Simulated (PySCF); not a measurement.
# CsCl: what the fields show

| atom | x (Å) | y (Å) | z (Å) |
| --- | --- | --- | --- |
| Cs | 0.0000 | 0.0000 | -0.6087 |
| Cl | 0.0000 | 0.0000 | 2.3133 |

Core potentials replace the inner electrons of Cs.

Level of theory: PBE0/def2-TZVPP, non-relativistic Hamiltonian with scalar-relativistic core potentials where named, at a bond length of 2.922 Å in PySCF 2.14.0.

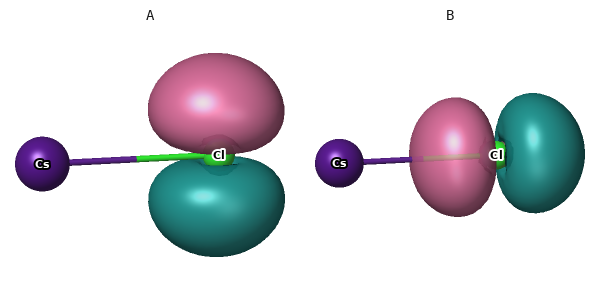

Figure 1. Two frontier orbitals, each drawn at the value that holds 80 % of its norm (teal and pink are the two phases), in no order; of a degenerate pair one member is drawn.

Q: Label each orbital by symmetry, say whether it is occupied, and order them by energy.

A: Orbital B: σ, occupied, −6.06 eV; mainly on Cl (95 %).
Orbital A: π, occupied, −5.98 eV; mainly on Cl (95 %).

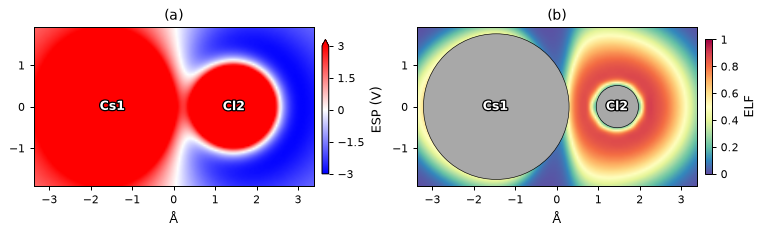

Figure 2. (a) electrostatic potential; (b) ELF on a plane that holds the molecular axis. Grey discs cover the atomic cores in the ELF map.

Q: What do the fields say about this system?

A: The plane passes through Cs and Cl nuclei. Cs–Cl (2.92 Å): the ELF peaks at about 0.85 in the valence shell of Cl, 0.9 Å from its nucleus, and drops to about 0.15 between the two atoms: a closed-shell, largely ionic contact. Outside the dense part of the molecule the potential is most negative (−3.0 V) near Cl2.

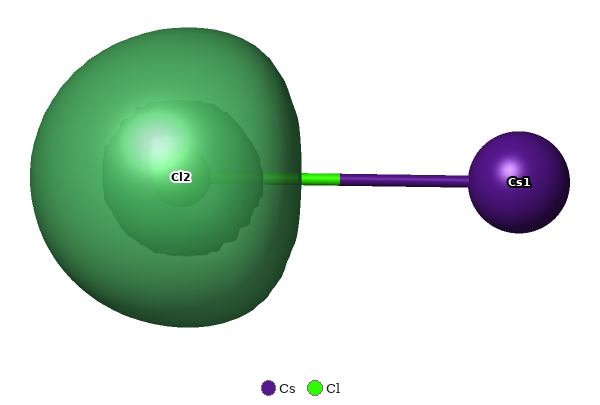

Figure 3. Isosurface of the ELF at 0.75 (green), seen from one side. Only the valence region is drawn (cores and ρ < 0.01 e/Å³ removed).

Q: What do the ELF domains correspond to?

A: The surface consists of one region wrapped around Cl (its valence shell).
